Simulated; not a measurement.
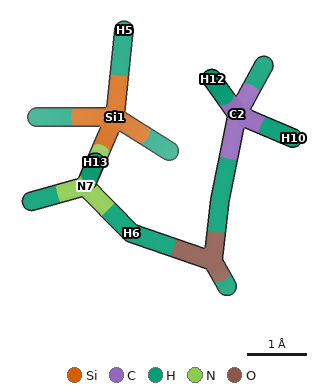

Starting structure of CH₁₁NOSi. Style: stick. Shown at a tilt.

Computed with RKS SPW92 (LDA)/def2-SVP.

Input file:
```yaml
crystal:
  periodic: [false, false, false]
  atoms:
    - {symbol: Si, position_ang: [-0.735756, 0.452565, -1.031749]}
    - {symbol: C, position_ang: [0.534666, -1.401954, -0.119196]}
    - {symbol: H, position_ang: [-1.505638, 1.628486, -1.634600]}
    - {symbol: H, position_ang: [-1.853396, -0.263591, -0.313121]}
    - {symbol: H, position_ang: [-0.171362, -0.202870, -2.278279]}
    - {symbol: H, position_ang: [0.157617, 1.004915, 1.054743]}
    - {symbol: N, position_ang: [0.267283, 1.437867, 0.033623]}
    - {symbol: H, position_ang: [0.131862, -0.603158, 1.093904]}
    - {symbol: O, position_ang: [-0.157366, -0.128049, 1.974063]}
    - {symbol: H, position_ang: [0.962949, -2.097111, 0.669779]}
    - {symbol: H, position_ang: [0.114477, -2.166209, -0.793966]}
    - {symbol: H, position_ang: [1.624356, -1.151984, -0.691065]}
    - {symbol: H, position_ang: [1.269930, 1.199640, -0.138590]}
    - {symbol: H, position_ang: [0.113782, 2.369543, -0.086325]}
    - {symbol: H, position_ang: [-0.864123, -0.240728, 2.359219]}
basis:
  gaussian: {orbitals: def2-SVP}
hamiltonian: {xc: lda}
saddle:
  f_tol: 0.05
  max_steps: 40
  mode_guess:
    - [-0.0737, 0.2217, -0.0579]
    - [0.0446, -0.0862, 0.2030]
    - [-0.0685, 0.0567, -0.0729]
    - [0.0722, 0.0174, 0.0006]
    - [-0.0051, -0.0137, 0.0686]
    - [-0.1259, -0.3036, 0.2908]
    - [-0.0261, -0.0254, -0.0685]
    - [0.1480, -0.2351, -0.6285]
    - [0.0081, 0.3127, 0.0615]
    - [0.1207, -0.1826, 0.0188]
    - [-0.0418, 0.0710, 0.0984]
    - [-0.0526, 0.0683, 0.0986]
    - [-0.0100, -0.0019, 0.0033]
    - [0.0048, -0.0129, -0.0027]
    - [0.0051, 0.1137, -0.0132]
```

Command:
```bash
dft run in.yaml --threads 8 --pin off --events-out ev --progress --plain --max-ram 19148MiB
```

**Predict the outcome.**

H15 moves most after the best rigid fit: 0.30 Å. Largest moves by element: H 0.30 Å, Si 0.14 Å, C 0.11 Å, N 0.11 Å, O 0.10 Å. Some distances before and after: H6–O9 1.493 → 1.284 Å, O9–H15 0.813 → 0.977 Å, C2–H12 1.256 → 1.115 Å, H8–O9 1.041 → 1.163 Å. Among the angles between lasting bonds that change: H8–O9–H15 125.4° → 106.5°, Si1–N7–H6 106.3° → 98.4°, H10–C2–H12 96.4° → 103.7°. The energy falls by 1.933 eV in 17 geometry steps. The largest force component goes from 13 to 0.0068 eV/Å. The forces were under the threshold at step 12 (counted from 0), but the run went on from there.

Step by step:

```csv
step,"E − E(0), eV","largest force component, eV/Å"
0,0.0000,13.1014
1,-0.9816,3.4918
2,-1.7644,1.3274
3,-1.7036,1.3173
4,-1.8758,0.4997
5,-1.8865,0.4432
6,-1.9004,0.2923
7,-1.9119,0.1530
8,-1.9216,0.1923
9,-1.9251,0.1679
10,-1.9282,0.0730
11,-1.9291,0.0519
12,-1.9310,0.0325
13,-1.9320,0.0653
14,-1.9325,0.0781
15,-1.9327,0.0134
16,-1.9329,0.0160
17,-1.9331,0.0068
```

Final geometry:

```xyz
15

Si   -0.7224    0.3254   -0.9813
C     0.6230   -1.3870   -0.1827
H    -1.4819    1.5590   -1.5283
H    -1.8828   -0.3364   -0.2766
H    -0.2258   -0.2441   -2.2852
H     0.1140    0.9281    1.1590
N     0.3673    1.4173    0.0634
H     0.1050   -0.6924    1.0324
O    -0.1052   -0.0408    1.9721
H     1.0517   -1.9657    0.6769
H     0.0482   -2.1374   -0.7668
H     1.5169   -1.1130   -0.7897
H     1.3700    1.2258   -0.0899
H     0.1721    2.4224   -0.0649
H    -1.0607   -0.1237    2.1601
```

The end point in the same view:

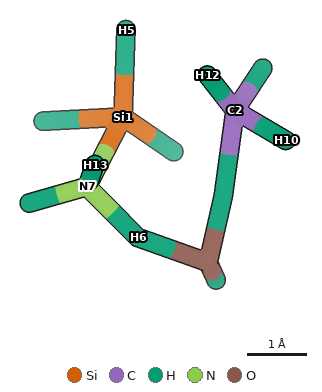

The run behind this (15 atoms in its input) took 48 s (wall time) on 8 threads of Arm Neoverse V2. The host was shared, and the program was a development build.
